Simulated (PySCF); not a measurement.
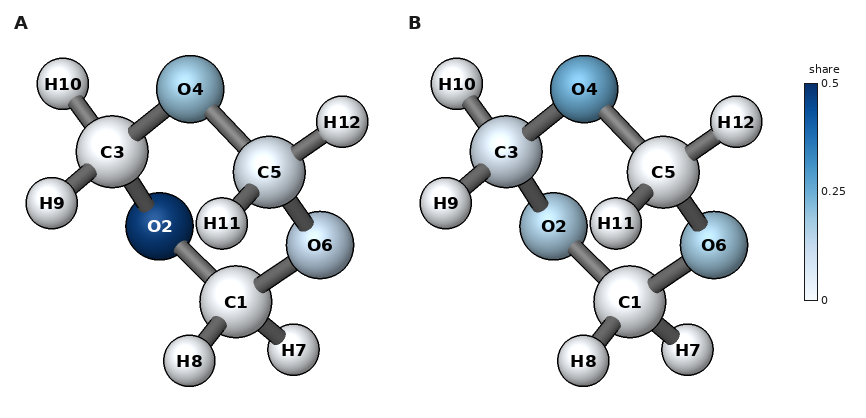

Each panel colours the atoms by their Löwdin share in one orbital (up to four of the largest shares; other atoms are shown as zero). Geometry: a frame of a GFN2-xTB molecular-dynamics simulation, not a minimum. Level of theory: PBE0/def2-SVPD (PySCF 2.14.0).

Question: The panels show the HOMO−2, HOMO, in some order. Which is which?

Answer: A: HOMO−2, −8.96 eV; O2 0.47, O4 0.19, O6 0.13, C5 0.05
B: HOMO, −7.99 eV; O4 0.25, O6 0.18, O2 0.16, C3 0.07

Time and hardware: the TDDFT PBE0/def2-SVPD run behind this (12 atoms in its input) took 14 s (wall time) on one thread of Intel Xeon 6975P-C, with a peak memory of 0.74 GiB. The host was shared with other jobs, which can slow a run.
